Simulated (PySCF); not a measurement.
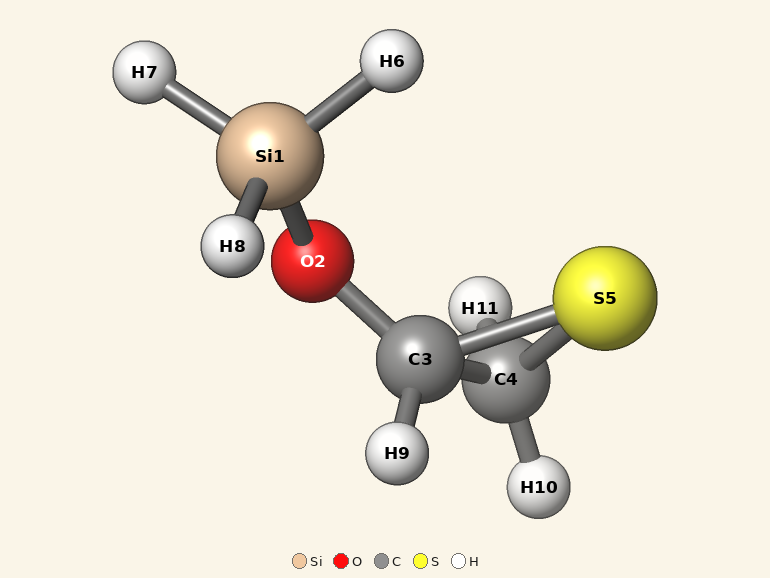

Atoms carry their numbers in the input. Computed geometry: PBE0-D3(BJ)/def2-SVP optimisation. No frequency run is at hand to confirm it as a minimum.

Give these bond angles: Si1–O2–C3, O2–Si1–H6, O2–Si1–H8, O2–C3–C4, O2–C3–S5, O2–C3–H9, C3–S5–C4, C4–C3–S5, C4–C3–H9, S5–C3–H9, S5–C4–H10, S5–C4–H11.

```tsv
angle	degrees
Si1–O2–C3	122.9
O2–Si1–H6	110.6
O2–Si1–H8	109.8
O2–C3–C4	117.5
O2–C3–S5	119.5
O2–C3–H9	114.4
C3–S5–C4	47.6
C4–C3–S5	65.7
C4–C3–H9	118.2
S5–C3–H9	113.1
S5–C4–H10	116.0
S5–C4–H11	115.4
```

Timing: the PBE0-D3(BJ)/def2-SVP geometry optimisation behind this (11 atoms in its input) took 31 s of wall time on one thread of Arm Neoverse V2, with a peak memory of 0.45 GiB. The host was shared with other jobs.
